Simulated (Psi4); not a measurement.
# Te2 (ditellurium), run twice

Aim: the energy of Te2 (ditellurium) at UMVS/STO-3G.

The calculation is run with Psi4 1.11.

**1. The molecule**

Te2: 2 atoms, total charge 0, spin state triplet. As SMILES, `[Te]=[Te]`. Geometry: a GFN2-xTB relaxation, a rough one for these elements and not checked as a minimum.

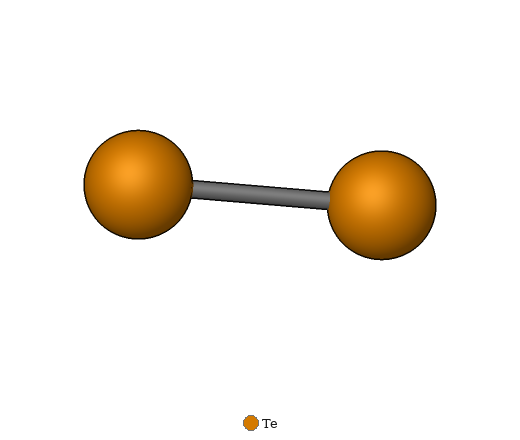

Viewed from a chosen angle; tellurium orange.

**2. First attempt**

File job.in:

```
memory 1.6 GB

molecule {
  0 3
  Te     0.000000     0.000000     0.000000
  Te     0.000000     0.000000     2.602570
  units angstrom
}

set {
  basis     STO-3G
  reference uks
  scf_type  pk
  guess     minao
}

energy("mvs")
```

Command:

```console
$ psi4 job.in job.out -n 1
```

job.out:

```text
Psi4 1.11 release

RuntimeError:
Fatal Error: MINAO is not a valid choice

Printing out the relevant lines from the Psithon --> Python processed input file:
    """)
    core.IO.set_default_namespace("")
    core.set_global_option("BASIS", "STO-3G")
    core.set_global_option("REFERENCE", "uks")
    core.set_global_option("SCF_TYPE", "pk")
--> core.set_global_option("GUESS", "minao")
    energy("mvs")

!----------------------------------------------------------------------------------!
!                                                                                  !
! Fatal Error: MINAO is not a valid choice                                         !
!                                                                                  !
!----------------------------------------------------------------------------------!

    Psi4 run time: 0:00:00.03
```

It took 0.9 s on 1 thread of Intel Xeon Platinum 8488C (Sapphire Rapids), shared host; peak memory 0.14 GiB.

**3. What went wrong**

The input was rejected.

The telling line is `Fatal Error: MINAO is not a valid choice`. What is wrong: an option has a value that the program doesn't accept.

**4. The mended input**

File te2.inp:

```
memory 1600 mb

molecule {
  0 3
  Te     0.000000     0.000000     0.000000
  Te     0.000000     0.000000     2.602570
  units angstrom
}

set basis STO-3G
set reference uks
set scf_type pk

e_tot = energy("mvs")
```

Command:

```console
$ psi4 -i te2.inp -o te2.out -n 1
```

te2.out:

```text
Psi4 1.11 release

   => Loading Basis Set <=

    Name: STO-3G
    Role: ORBITAL
    Keyword: BASIS

         ---------------------------------------------------------
                                   SCF
                              UKS Reference
                        1 Threads,   1525 MiB Core
         ---------------------------------------------------------

  ==> Geometry <==

    Molecular point group: d2h
    Full point group: D_inf_h

    Geometry (in Angstrom), charge = 0, multiplicity = 3:

       Center              X                  Y                   Z               Mass
    ------------   -----------------  -----------------  -----------------  -----------------
         TE           0.000000000000     0.000000000000    -1.301285000000   129.906222748000
         TE           0.000000000000     0.000000000000     1.301285000000   129.906222748000

[... 133 lines left out ...]
                        Total Energy        Delta E     RMS |[F,P]|
[... 3 lines left out ...]
   @UKS iter   2: -13100.56985927491041   -6.61798e-03   2.28416e-04 ADIIS/DIIS
[... 2 lines left out ...]
   @UKS iter   5: -13100.56990013953873   -1.47520e-09   2.02073e-08 DIIS
[... 10 lines left out ...]
   @S^2 Expected:                2.000000000E+00
[... 2 lines left out ...]
   @S   Observed:                1.000000000E+00
[... 39 lines left out ...]
    Nuclear Repulsion Energy =            549.8008421105598700
[... 2 lines left out ...]
    DFT Exchange-Correlation Energy =    -344.9657538039292035
[... 2 lines left out ...]
    Total Energy =                     -13100.5699001395387313
[... 1 line left out ...]
  UHF NO Occupations:
  HONO-2 :   12B1u 1.9995632
  HONO-1 :    6B2g 1.0000000
  HONO-0 :    6B3g 1.0000000
  LUNO+0 :   13B1u 0.0004368

Computation Completed

Properties will be evaluated at   0.000000,   0.000000,   0.000000 [a0]

Properties computed using the SCF density matrix

 Multipole Moments:

 ------------------------------------------------------------------------------------
     Multipole            Electronic (a.u.)      Nuclear  (a.u.)        Total (a.u.)
 ------------------------------------------------------------------------------------

 L = 1.  Multiply by 2.5417464519 to convert [e a0] to [Debye]
 Dipole X            :          0.0000000            0.0000000            0.0000000
 Dipole Y            :          0.0000000            0.0000000            0.0000000
 Dipole Z            :          0.0000000            0.0000000            0.0000000
 Magnitude           :                                                    0.0000000

 ------------------------------------------------------------------------------------

	total time  =          2 seconds =       0.03 minutes

    Psi4 run time: 0:00:01.47
```

Run time: 2.4 s. Hardware: 1 thread of Intel Xeon Platinum 8488C (Sapphire Rapids), shared host; peak memory 0.29 GiB.

**5. Summary of results**

At UMVS/STO-3G:

| quantity | value |
| --- | --- |
| total energy | -13100.56990 Eh |
| dipole moment | 0.00 D |
| HOMO energy (highest over α and β) | -3.57 eV |
| LUMO energy (lowest over α and β) | -2.28 eV |
| ⟨S²⟩ | 2.001 |

In words: Relativity is left out although the molecule holds a heavy atom.
